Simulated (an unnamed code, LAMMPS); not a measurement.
# Structural relaxation of free surface of ionic liquid triethylsulfonium formate with water, from a frame at 300 K (81 atoms), part 2 of 3

Aim: bring free surface of ionic liquid triethylsulfonium formate with water, from a frame at 300 K (81 atoms) to a nearby minimum of the energy and see what moves.

unnamed code; Kohn-Sham DFT, RPBE+D4, PAW (set soft_2), plane waves.

The cell: 21 C, 3 S, 50 H and 7 O. The network of contacts between molecules at the start is that of the classical potential that made the cell. Sampling is at Γ alone, for a cell whose shortest periodic width is 8 Å.

So far. Step 3 (Single point at the start): Neighbours are counted within 1.34 Å (H-C), 1.21 Å (H-O), 1.85 Å (C-C), 1.68 Å (C-O), 2.21 Å (C-S).

### 4. Relaxation

The atoms are relaxed in the fixed cell, aiming at the force tolerance of the input.

Contents of input.yaml:

```yaml
crystal:
  lattice:
    - [8.48017, 0.0, 0.0]
    - [0.0, 8.48017, 0.0]
    - [0.0, 0.0, 21.22254]
  atoms:
    [... the 81 atom lines of step 3 ...]
kpoints:
  mp_grid: { grid: [1, 1, 1] }
hamiltonian:
  xc: rpbe
  dispersion: d4
scf:
  occupations: { method: fermi_dirac, width: 0.05 }
output:
  forces: true
relax:
  f_tol: 0.05
  max_steps: 200
```

On the command line:

```bash
$ dft run input.yaml --threads 4 --pin off --max-ram 8192MiB --backend cpu --events-out ev --progress --plain --runs-dir out
```

Numbers of over 12 decimals in the logs are rounded to 6 here.

The log of the run:

```text
[...]
Crystal: 81 atoms, lattice volume = 1526.183 Å³
Basis set: ecut = 420 eV, 29823 PW (Γ), exchange–correlation on 120×120×288 points (8 copies of the dense FFT grid, shifted against one another)
Bands: 178, of which v1, the nominal top of the filled ones, is band 97 counted from 1 (96 counted from 0)
Symmetry: 1 space group operations
[...]
k-points: 1
[...]
SCF iter   1: F=—  HF=-12809.160248 eV  |F-HF|=—  |Δ(HF+E_count)|=         —  Δρ=6.23e-3  dr2=1.23e0  ethr=1.77e-3  ⟨swp⟩=5.0  Hψ=771  notcnv=0  defer=60
[...]
SCF iter   7: F=-12808.718778 eV  HF=-12808.718783 eV  |F-HF|=5.81e-6  |Δ(HF+E_count)|=   4.32e-5  Δρ=3.86e-5  dr2=1.88e-5  ethr=3.22e-8  ⟨swp⟩=3.0  Hψ=458  notcnv=0
SCF 1 converged in 7 iterations: F = -12808.718778 eV  dr2 = 1.88e-5
[...]
relax step   1: F+E_penalty+E_count = -12808.71877755 eV  Δ(F+E_penalty+E_count) = +0.000e0 eV  max|allowed force component| = 4.923e0 eV/Å  Δτ_max = 0.0000 Å  (7 SCF iters, dr2 threshold 6.25e-5 eV, accepted)
[...]
relax step   2: F+E_penalty+E_count = -12811.37101087 eV  Δ(F+E_penalty+E_count) = -2.652e0 eV  max|allowed force component| = 2.335e0 eV/Å  Δτ_max = 0.1981 Å  (6 SCF iters, dr2 threshold 1.00e-4 eV, accepted)
[...]
relax step   3: F+E_penalty+E_count = -12811.91844372 eV  Δ(F+E_penalty+E_count) = -5.474e-1 eV  max|allowed force component| = 3.097e0 eV/Å  Δτ_max = 0.1945 Å  (7 SCF iters, dr2 threshold 1.00e-4 eV, accepted)
relax step   4: F+E_penalty+E_count = -12812.40717583 eV  Δ(F+E_penalty+E_count) = -4.887e-1 eV  max|allowed force component| = 2.282e0 eV/Å  Δτ_max = 0.2000 Å  (6 SCF iters, dr2 threshold 1.00e-4 eV, accepted)
relax step   5: F+E_penalty+E_count = -12812.94687390 eV  Δ(F+E_penalty+E_count) = -5.397e-1 eV  max|allowed force component| = 8.401e-1 eV/Å  Δτ_max = 0.2000 Å  (6 SCF iters, dr2 threshold 1.00e-4 eV, accepted)
relax step   6: F+E_penalty+E_count = -12813.13432202 eV  Δ(F+E_penalty+E_count) = -1.874e-1 eV  max|allowed force component| = 3.771e-1 eV/Å  Δτ_max = 0.2000 Å  (6 SCF iters, dr2 threshold 9.56e-5 eV, accepted)
relax step   7: F+E_penalty+E_count = -12813.23474632 eV  Δ(F+E_penalty+E_count) = -1.004e-1 eV  max|allowed force component| = 3.122e-1 eV/Å  Δτ_max = 0.2000 Å  (7 SCF iters, dr2 threshold 1.93e-5 eV, accepted)
relax step   8: F+E_penalty+E_count = -12813.31084520 eV  Δ(F+E_penalty+E_count) = -7.610e-2 eV  max|allowed force component| = 4.965e-1 eV/Å  Δτ_max = 0.1999 Å  (7 SCF iters, dr2 threshold 1.96e-5 eV, accepted)
relax step   9: F+E_penalty+E_count = -12813.13129791 eV  Δ(F+E_penalty+E_count) = +1.795e-1 eV  max|allowed force component| = 2.069e0 eV/Å  Δτ_max = 0.1949 Å  (6 SCF iters, dr2 threshold 1.00e-4 eV, rejected (line search))
relax step  10: F+E_penalty+E_count = -12813.36351700 eV  Δ(F+E_penalty+E_count) = -5.267e-2 eV  max|allowed force component| = 4.648e-1 eV/Å  Δτ_max = 0.0974 Å  (9 SCF iters, accepted)
relax step  11: F+E_penalty+E_count = -12813.40545065 eV  Δ(F+E_penalty+E_count) = -4.193e-2 eV  max|allowed force component| = 3.954e-1 eV/Å  Δτ_max = 0.0996 Å  (6 SCF iters, dr2 threshold 1.00e-4 eV, accepted)
relax step  12: F+E_penalty+E_count = -12813.35301399 eV  Δ(F+E_penalty+E_count) = +5.244e-2 eV  max|allowed force component| = 1.305e0 eV/Å  Δτ_max = 0.1453 Å  (6 SCF iters, dr2 threshold 1.00e-4 eV, rejected (line search))
relax step  13: F+E_penalty+E_count = -12813.43232832 eV  Δ(F+E_penalty+E_count) = -2.688e-2 eV  max|allowed force component| = 3.782e-1 eV/Å  Δτ_max = 0.0727 Å  (8 SCF iters, accepted)
relax step  14: F+E_penalty+E_count = -12813.45571070 eV  Δ(F+E_penalty+E_count) = -2.338e-2 eV  max|allowed force component| = 3.763e-1 eV/Å  Δτ_max = 0.0730 Å  (6 SCF iters, dr2 threshold 1.00e-4 eV, accepted)
relax step  15: F+E_penalty+E_count = -12813.48556811 eV  Δ(F+E_penalty+E_count) = -2.986e-2 eV  max|allowed force component| = 4.217e-1 eV/Å  Δτ_max = 0.1102 Å  (6 SCF iters, dr2 threshold 1.00e-4 eV, accepted)
relax step  16: F+E_penalty+E_count = -12813.46619723 eV  Δ(F+E_penalty+E_count) = +1.937e-2 eV  max|allowed force component| = 1.033e0 eV/Å  Δτ_max = 0.1649 Å  (6 SCF iters, dr2 threshold 1.00e-4 eV, rejected (line search))
relax step  17: F+E_penalty+E_count = -12813.51818250 eV  Δ(F+E_penalty+E_count) = -3.261e-2 eV  max|allowed force component| = 4.420e-1 eV/Å  Δτ_max = 0.0824 Å  (9 SCF iters, accepted)
relax step  18: F+E_penalty+E_count = -12813.53704688 eV  Δ(F+E_penalty+E_count) = -1.886e-2 eV  max|allowed force component| = 5.145e-1 eV/Å  Δτ_max = 0.0809 Å  (6 SCF iters, dr2 threshold 1.00e-4 eV, accepted)
relax step  19: F+E_penalty+E_count = -12813.54143931 eV  Δ(F+E_penalty+E_count) = -4.392e-3 eV  max|allowed force component| = 7.664e-1 eV/Å  Δτ_max = 0.1207 Å  (6 SCF iters, dr2 threshold 1.00e-4 eV, accepted)
relax step  20: F+E_penalty+E_count = -12813.59279732 eV  Δ(F+E_penalty+E_count) = -5.136e-2 eV  max|allowed force component| = 9.810e-1 eV/Å  Δτ_max = 0.1365 Å  (6 SCF iters, dr2 threshold 1.00e-4 eV, accepted)
[...]
relax step 109: F+E_penalty+E_count = -12814.37308624 eV  Δ(F+E_penalty+E_count) = -6.522e-3 eV  max|allowed force component| = 1.734e-1 eV/Å  Δτ_max = 0.0555 Å  (9 SCF iters, accepted)
[...]
relax step 111: F+E_penalty+E_count = -12814.37566250 eV  Δ(F+E_penalty+E_count) = +3.393e-3 eV  max|allowed force component| = 5.839e-1 eV/Å  Δτ_max = 0.1150 Å  (6 SCF iters, dr2 threshold 9.98e-5 eV, rejected (line search))
relax step 112: F+E_penalty+E_count = -12814.38587683 eV  Δ(F+E_penalty+E_count) = -6.822e-3 eV  max|allowed force component| = 3.727e-1 eV/Å  Δτ_max = 0.0562 Å  (9 SCF iters, accepted)
[...]
relax step 115: F+E_penalty+E_count = -12814.40422753 eV  Δ(F+E_penalty+E_count) = -1.128e-2 eV  max|allowed force component| = 2.915e-1 eV/Å  Δτ_max = 0.0781 Å  (6 SCF iters, dr2 threshold 1.00e-4 eV, accepted)
relax step 116: F+E_penalty+E_count = -12814.41184653 eV  Δ(F+E_penalty+E_count) = -7.619e-3 eV  max|allowed force component| = 6.059e-1 eV/Å  Δτ_max = 0.1960 Å  (7 SCF iters, dr2 threshold 3.91e-5 eV, accepted)
relax step 117: F+E_penalty+E_count = -12814.39073764 eV  Δ(F+E_penalty+E_count) = +2.111e-2 eV  max|allowed force component| = 7.184e-1 eV/Å  Δτ_max = 0.0470 Å  (5 SCF iters, dr2 threshold 1.00e-4 eV, rejected (line search))
relax step 118: F+E_penalty+E_count = -12814.42877433 eV  Δ(F+E_penalty+E_count) = -1.693e-2 eV  max|allowed force component| = 5.027e-1 eV/Å  Δτ_max = 0.0228 Å  (7 SCF iters, accepted)
relax step 119: F+E_penalty+E_count = -12814.44975499 eV  Δ(F+E_penalty+E_count) = -2.098e-2 eV  max|allowed force component| = 2.756e-1 eV/Å  Δτ_max = 0.1000 Å  (6 SCF iters, dr2 threshold 1.00e-4 eV, accepted)
relax step 120: F+E_penalty+E_count = -12814.46486737 eV  Δ(F+E_penalty+E_count) = -1.511e-2 eV  max|allowed force component| = 1.110e-1 eV/Å  Δτ_max = 0.1500 Å  (6 SCF iters, dr2 threshold 2.28e-5 eV, accepted)
relax step 121: F+E_penalty+E_count = -12814.46495578 eV  Δ(F+E_penalty+E_count) = -8.842e-5 eV  max|allowed force component| = 4.191e-1 eV/Å  Δτ_max = 0.1955 Å  (9 SCF iters, accepted)
relax step 122: F+E_penalty+E_count = -12814.46904250 eV  Δ(F+E_penalty+E_count) = -4.087e-3 eV  max|allowed force component| = 4.698e-1 eV/Å  Δτ_max = 0.0495 Å  (5 SCF iters, dr2 threshold 2.85e-5 eV, accepted)
relax step 123: F+E_penalty+E_count = -12814.48476816 eV  Δ(F+E_penalty+E_count) = -1.573e-2 eV  max|allowed force component| = 5.763e-2 eV/Å  Δτ_max = 0.0524 Å  (6 SCF iters, dr2 threshold 1.00e-4 eV, accepted)
relax step 124: F+E_penalty+E_count = -12814.48477046 eV  Δ(F+E_penalty+E_count) = -2.301e-6 eV  max|allowed force component| = 5.752e-2 eV/Å  Δτ_max = 0.0000 Å  (5 SCF iters, accepted)
relax step 125: F+E_penalty+E_count = -12814.48870794 eV  Δ(F+E_penalty+E_count) = -3.937e-3 eV  max|allowed force component| = 2.707e-2 eV/Å  Δτ_max = 0.0654 Å  (8 SCF iters, accepted)
relax step 126: F+E_penalty+E_count = -12814.49111995 eV  Δ(F+E_penalty+E_count) = -2.412e-3 eV  max|allowed force component| = 1.932e-1 eV/Å  Δτ_max = 0.1338 Å  (9 SCF iters, accepted)
relax step 127: F+E_penalty+E_count = -12814.48142468 eV  Δ(F+E_penalty+E_count) = +9.695e-3 eV  max|allowed force component| = 5.628e-1 eV/Å  Δτ_max = 0.0408 Å  (6 SCF iters, dr2 threshold 8.27e-6 eV, rejected (line search))
relax step 128: F+E_penalty+E_count = -12814.49466801 eV  Δ(F+E_penalty+E_count) = -3.548e-3 eV  max|allowed force component| = 1.297e-1 eV/Å  Δτ_max = 0.0199 Å  (8 SCF iters, accepted)
relax step 129: F+E_penalty+E_count = -12814.49565669 eV  Δ(F+E_penalty+E_count) = -9.887e-4 eV  max|allowed force component| = 7.792e-2 eV/Å  Δτ_max = 0.0888 Å  (6 SCF iters, dr2 threshold 7.59e-6 eV, accepted)
relax step 130: F+E_penalty+E_count = -12814.49766702 eV  Δ(F+E_penalty+E_count) = -2.010e-3 eV  max|allowed force component| = 8.285e-2 eV/Å  Δτ_max = 0.0574 Å  (8 SCF iters, accepted)
relax step 131: F+E_penalty+E_count = -12814.49858574 eV  Δ(F+E_penalty+E_count) = -9.187e-4 eV  max|allowed force component| = 7.361e-2 eV/Å  Δτ_max = 0.0317 Å  (8 SCF iters, accepted)
relax step 132: F+E_penalty+E_count = -12814.49983951 eV  Δ(F+E_penalty+E_count) = -1.254e-3 eV  max|allowed force component| = 4.848e-2 eV/Å  Δτ_max = 0.0227 Å  (6 SCF iters, dr2 threshold 4.28e-6 eV, accepted)
[...]
relax step 133: F+E_penalty+E_count = -12814.49983996 eV  Δ(F+E_penalty+E_count) = -4.543e-7 eV  max|allowed force component| = 4.853e-2 eV/Å  Δτ_max = 0.0000 Å  (4 SCF iters, accepted)
SCF converged after 4 iterations
Free energy (F): -12814.499840 eV
[...]
Internal energy: -12814.499840 eV  (E = F + TS)
E sigma→0 (E₀):  -12814.499840 eV
Fermi energy:    -0.335228 eV
[...]
--- Forces (eV/Å), atoms counted from 1 ---
  atom   1  C     -0.00342384     0.00022333    -0.00151163
  atom   2  C      0.00204743     0.01532054     0.00296708
  atom   3  S     -0.00570414    -0.00441320     0.00097676
  atom   4  C      0.00902144     0.00591928    -0.00083116
  atom   5  C     -0.01051754     0.00016836     0.00008224
  atom   6  C      0.00496370    -0.00368268    -0.00016521
  atom   7  C     -0.00516339    -0.00055279    -0.00550452
  atom   8  H      0.00131176    -0.00118107     0.00055214
  atom   9  H      0.00301177    -0.00099259    -0.00112121
  atom  10  H     -0.00304340    -0.00003666     0.00192003
  atom  11  H      0.00106988    -0.00471303     0.00144786
  atom  12  H     -0.00314442    -0.00163076     0.00200917
  atom  13  H     -0.00244148    -0.00286129     0.00253694
  atom  14  H     -0.00130022    -0.00023691    -0.00106188
[...]
atom  80  H      0.00135194    -0.00090047     0.01017650
  atom  81  H     -0.00996797    -0.00819411    -0.00332473
  max |Σ_I F_I| component: 4.51e-5 eV/Å
--- Relaxed structure (133 steps of the walk, 118 accepted, 0 SCFs on fresh bases) ---
  F+E_penalty+E_count = -12814.49983996 eV   max|allowed force component| = 4.853e-2 eV/Å
  atoms:
    - { symbol: C, position: [0.887594, 0.797289, 0.449940] }
    - { symbol: C, position: [0.888941, 0.969870, 0.429799] }
    - { symbol: S, position: [0.063964, 1.070432, 0.459667] }
    - { symbol: C, position: [0.222823, 0.990010, 0.411578] }
[...]
- { symbol: H, position: [0.856307, 0.286346, 0.658999] }
```

The job ended after 14 min (4 threads of AMD EPYC 7R43, shared host; peak memory 1.3 GiB).

The steps of the relaxation (22 of 133):

| step | energy less that of the first step (eV) | largest force component (eV/Å) |
| --- | --- | --- |
| 1 | 0.0000 | 4.9232 |
| 7 | -4.5160 | 0.3122 |
| 14 | -4.7369 | 0.3763 |
| 20 | -4.8740 | 0.9810 |
| 26 | -5.0175 | 0.2392 |
| 32 | -5.0359 | 0.9047 |
| 39 | -5.0965 | 0.1561 |
| 45 | -5.1198 | 0.1241 |
| 51 | -5.1796 | 0.0786 |
| 58 | -5.3019 | 0.2561 |
| 64 | -5.3592 | 0.2466 |
| 70 | -5.3952 | 0.1841 |
| 76 | -5.4195 | 0.1687 |
| 83 | -5.4460 | 0.0735 |
| 89 | -5.4814 | 0.3461 |
| 95 | -5.5782 | 0.0877 |
| 102 | -5.6213 | 0.4811 |
| 108 | -5.6455 | 0.4340 |
| 114 | -5.6742 | 0.4299 |
| 120 | -5.7461 | 0.1110 |
| 127 | -5.7626 | 0.5628 |
| 133 | -5.7811 | 0.0485 |

Relaxation steps 9, 12, 16, 32, 57, 63, 80, 81 and 7 more were tried and not accepted.

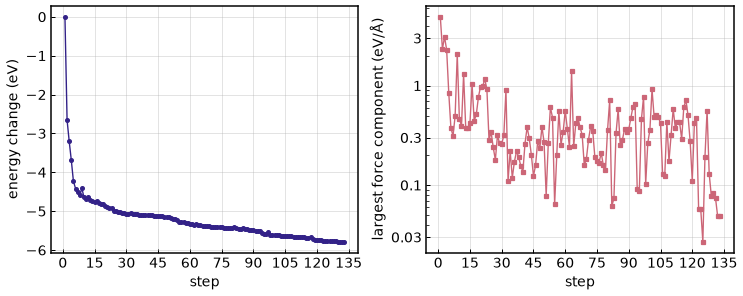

Energy and largest force along the relaxation.

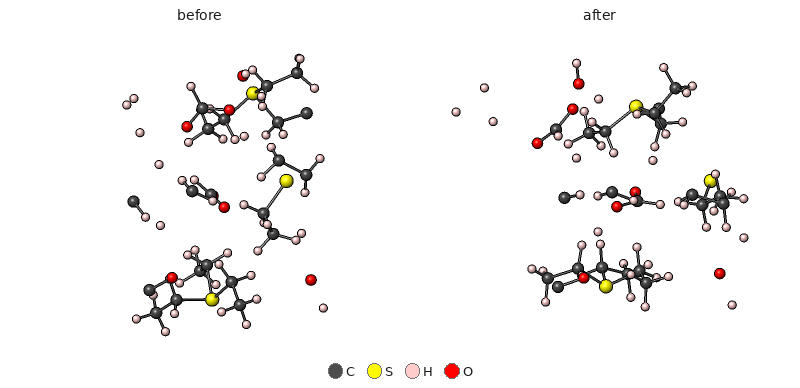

The structure before and after the relaxation, drawn at the same scale. Bonds to atoms that aren't drawn are left out.

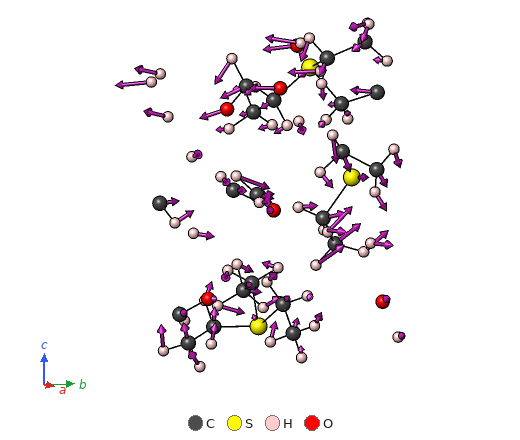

Displacements in the relaxation, scaled; the longest in the cell stands for 3.59 Å. Bonds to atoms that aren't drawn are left out. Some periodic images of atoms are drawn too.

The atoms that moved most (Å):

| atom | dx | dy | dz | length |
| --- | --- | --- | --- | --- |
| H17 | 2.094 | 2.193 | 1.927 | 3.593 |
| H80 | -1.530 | -2.918 | 0.444 | 3.324 |
| H78 | -0.038 | 3.096 | -1.168 | 3.309 |
| H54 | -0.963 | -3.116 | -0.342 | 3.279 |
| H15 | 0.589 | 2.138 | 2.322 | 3.211 |
| H16 | 0.956 | 2.043 | 1.944 | 2.977 |
| O79 | -0.656 | -2.879 | -0.366 | 2.975 |
| H81 | -1.024 | -2.728 | -0.156 | 2.918 |

The relaxation changed the energy by -71.4 meV/atom, and atoms moved by 1.9 Å r.m.s., 3.6 Å at most.

### 5. Structure statistics after relaxation

Bonds before and after, by the cutoffs listed below:

| pair | bonds before | bonds after | mean before (Å) | mean after (Å) | spread before (Å) | spread after (Å) |
| --- | --- | --- | --- | --- | --- | --- |
| H-C | 48 | 48 | 1.094 | 1.100 | 0.040 | 0.008 |
| H-O | 2 | 2 | 1.000 | 0.988 | 0.000 | 0.019 |
| C-C | 9 | 9 | 1.493 | 1.527 | 0.017 | 0.002 |
| C-O | 6 | 6 | 1.267 | 1.267 | 0.007 | 0.005 |
| C-S | 9 | 9 | 1.842 | 1.824 | 0.032 | 0.004 |

Normalised to the volume that the atoms fill. Pair distribution functions g(r), in bins of 0.2 Å:

| r (Å) | total | H-H | H-C | H-O | H-S | C-C | C-O |
| --- | --- | --- | --- | --- | --- | --- | --- |
| 0.90 | 0.12 | 0.00 | 0.00 | 1.11 | 0.00 | 0.00 | 0.00 |
| 1.10 | 4.70 | 0.00 | 14.37 | 1.00 | 0.00 | 0.00 | 0.00 |
| 1.30 | 0.42 | 0.00 | 0.00 | 0.00 | 0.00 | 0.00 | 9.30 |
| 1.50 | 0.48 | 0.12 | 0.00 | 0.00 | 0.00 | 6.50 | 0.00 |
| 1.70 | 1.15 | 2.92 | 0.00 | 0.38 | 0.00 | 0.00 | 0.00 |
| 1.90 | 0.47 | 0.45 | 0.00 | 0.00 | 0.00 | 0.00 | 0.00 |
| 2.10 | 1.16 | 0.00 | 2.87 | 2.25 | 0.00 | 0.00 | 0.00 |
| 2.30 | 0.91 | 0.44 | 0.50 | 1.41 | 7.90 | 0.00 | 0.00 |
| 2.50 | 1.17 | 2.62 | 0.06 | 1.48 | 0.00 | 0.00 | 0.00 |
| 2.70 | 0.64 | 0.57 | 0.57 | 0.89 | 0.00 | 0.00 | 0.00 |
| 2.90 | 0.99 | 0.57 | 1.29 | 0.73 | 3.38 | 1.86 | 0.00 |
| 3.10 | 0.99 | 1.29 | 0.85 | 0.90 | 2.12 | 0.00 | 0.75 |
| 3.30 | 0.73 | 0.79 | 0.71 | 0.39 | 0.00 | 1.06 | 2.09 |
| 3.50 | 0.90 | 0.78 | 0.80 | 1.62 | 0.20 | 0.41 | 3.08 |
| 3.70 | 0.94 | 0.84 | 0.85 | 1.00 | 1.77 | 1.57 | 1.07 |
| 3.90 | 1.05 | 1.09 | 1.00 | 1.20 | 0.00 | 1.00 | 2.00 |
| 4.10 | 0.99 | 1.04 | 1.10 | 1.20 | 0.14 | 0.90 | 0.90 |
| 4.30 | 1.02 | 0.82 | 1.27 | 1.20 | 0.27 | 1.38 | 0.67 |
| 4.50 | 1.06 | 1.11 | 1.06 | 1.09 | 0.36 | 1.15 | 1.36 |
| 4.70 | 0.96 | 0.82 | 1.01 | 0.96 | 0.55 | 2.29 | 0.69 |
| 4.90 | 1.03 | 1.10 | 1.04 | 0.97 | 0.81 | 0.77 | 1.05 |
| 5.10 | 0.97 | 1.02 | 1.09 | 0.85 | 0.86 | 0.71 | 0.68 |
| 5.30 | 0.88 | 0.79 | 0.99 | 0.93 | 1.15 | 0.71 | 0.81 |
| 5.50 | 0.97 | 1.02 | 0.97 | 0.73 | 1.06 | 0.73 | 1.17 |
| 5.70 | 0.77 | 0.67 | 0.91 | 0.65 | 0.92 | 1.03 | 0.55 |
| 5.90 | 0.77 | 0.93 | 0.61 | 0.85 | 0.78 | 0.77 | 0.65 |
| 6.10 | 0.84 | 0.83 | 0.81 | 0.82 | 0.99 | 0.81 | 0.81 |
| 6.30 | 0.85 | 0.81 | 0.78 | 0.96 | 0.93 | 0.89 | 0.89 |

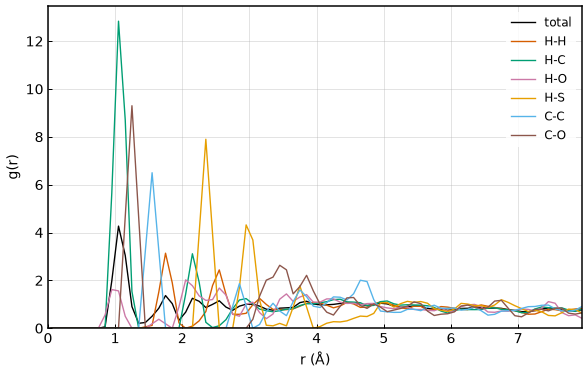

Pair distribution functions, lightly smoothed.

Bonds by pair of elements; cutoffs follow the first minimum of g(r), held within bounds set by covalent radii, and pairs that aren't listed don't count as bonded:

| pair A-B | cutoff (Å) | bonds | mean length (Å) | spread (Å) | shortest (Å) | B about A | A about B |
| --- | --- | --- | --- | --- | --- | --- | --- |
| H-C | 1.34 | 48 | 1.1 | 0.008 | 1.09 | 0.96 | 2.29 |
| H-O | 1.21 | 2 | 0.988 | 0.019 | 0.968 | 0.04 | 0.286 |
| C-C | 1.85 | 9 | 1.53 | 0.002 | 1.52 | 0.857 | 0.857 |
| C-O | 1.68 | 6 | 1.27 | 0.005 | 1.26 | 0.286 | 0.857 |
| C-S | 2.21 | 9 | 1.82 | 0.004 | 1.82 | 0.429 | 3 |

How many atoms have how many bonded neighbours:

| element | mean | 1 | 2 | 3 | 4 |
| --- | --- | --- | --- | --- | --- |
| C | 3.86 | 0 | 0 | 3 | 18 |
| H | 1 | 50 | 0 | 0 | 0 |
| O | 1.14 | 6 | 1 | 0 | 0 |
| S | 3 | 0 | 0 | 3 | 0 |

Bond angles, per cent of each kind in bins of 5°:

| angle (°) | C-C-H | H-C-H | H-C-S |
| --- | --- | --- | --- |
| 100–105 | 0.0 | 0.0 | 27.8 |
| 105–110 | 20.0 | 86.1 | 72.2 |
| 110–115 | 80.0 | 13.9 | 0.0 |

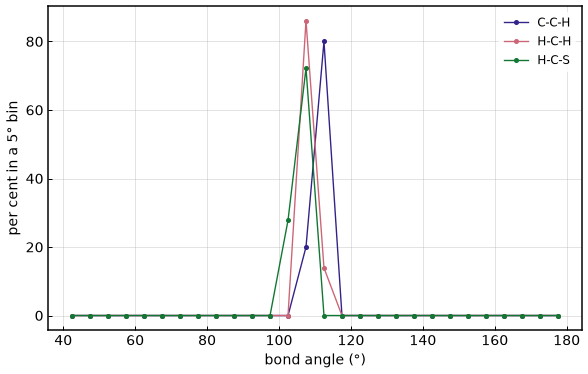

Distributions of the most common bond angles.

Bond angles (no mean is given where the spread exceeds 20°):

| angle | count | mean (°) | spread (°) |
| --- | --- | --- | --- |
| C-C-H | 45 | 111 | 1.9 |
| H-C-H | 36 | 109 | 1.1 |
| H-C-S | 18 | 106 | 1.2 |
| C-C-S | 9 | 111 | 0.5 |
| C-S-C | 9 | 103 | 0.9 |

Bond length by coordination (bonds to H left out):

| element | coordination | atoms | mean bond length (Å) |
| --- | --- | --- | --- |
| C | 3 | 3 | 1.27 |
| C | 4 | 18 | 1.63 |
| O | 1 | 6 | 1.27 |

By these cutoffs 86 % of C atoms have 4, all H atoms have 1, 86 % of O atoms have 1 and all S atoms have 3 bonded neighbours. The C-C-H angle averages 111° with a spread of 1.9°.

(Continued in part 3 of 3.)

[Logs are printed without paths, hosts, clocks, repeated set-up lines and the standing remarks that a program may print on its own settings, such as how far it seeks lower states.]

[Hosts, paths, dates, database ids (printed as entryN), source tags and the programs' standing remarks are cut or masked in the printed files.]
